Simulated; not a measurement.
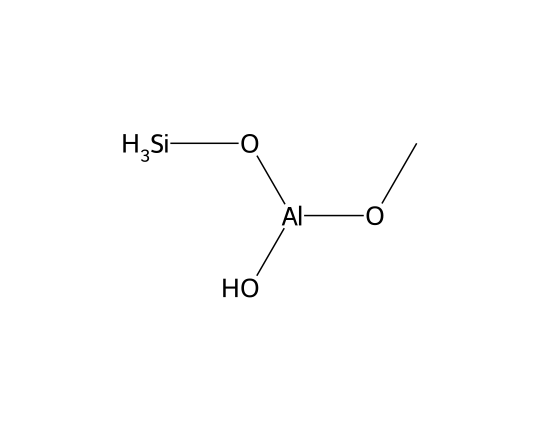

The drawing above gives the connectivity. The computed structure is the end point of a PBE-D4/def2-SVP optimisation. No frequency run is at hand to confirm it as a minimum.

Describe the 3D structure.

It has 13 atoms: 1 carbon, 7 hydrogen, 1 aluminium, 3 oxygen and 1 silicon (CH₇AlO₃Si). As SMILES it reads `C[O][Al]([OH])[O][SiH3]`. Among its groups: Si–H bond, Si–O bond. Coordination, clear cases only: 1 C tetrahedral; 2 O bent; 1 Al trigonal planar; 1 Si tetrahedral.

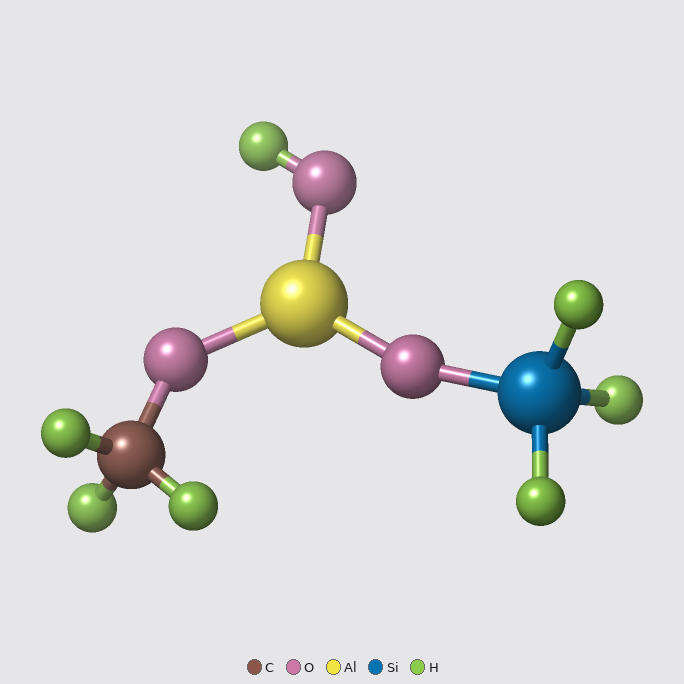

Cost: the calculation behind this (13 atoms in its input) took 63 s (wall time) on 2 threads of AMD EPYC 7R13. The host was shared with other jobs. The program was a development build.
